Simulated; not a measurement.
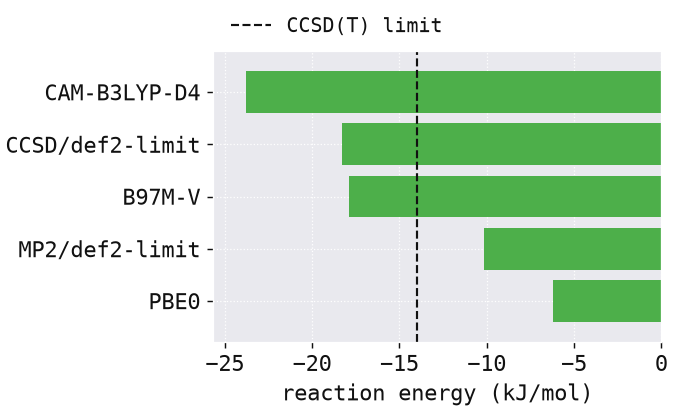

Electronic reaction energy of CH₇NSeSi (NC[Se][SiH3]) + C₂H₇BO (CCBO) → C₂H₉BOSi (CCBO[SiH3]) + CH₅NSe (NC[SeH]) (SMILES in brackets) at several levels (functionals in def2-TZVPP unless a basis is named), isolated molecules at PBE0-D4 triple-zeta geometries, minima by their frequencies, no zero-point or thermal terms. The line is frozen-core CCSD(T) at the basis limit (MP2 extrapolated from triple and quadruple zeta, plus CCSD(T) less MP2 in a smaller set). No dispersion term is added to PBE0.

Question: What do zero-point energy and temperature add?

Answer: Zero-point change −10.8 kJ/mol; at 298.15 K and 1 bar the CCSD(T) limit plus thermal terms gives an enthalpy of reaction of −22.9 and a free energy of −29.1 kJ/mol (harmonic PBE0-D4 modes, ideal gas).

Question: Which level comes closest to the line (CCSD(T) limit), and which misses most?

Answer: Closest MP2/def2-limit (−10.2 kJ/mol), against −14.0 kJ/mol; farthest CAM-B3LYP-D4 (−23.8 kJ/mol).

Known limits of this run: no scalar relativity up to krypton; outer-core shells are correlated without core-valence functions, which makes the correlated values less sure; one conformer of each flexible molecule.
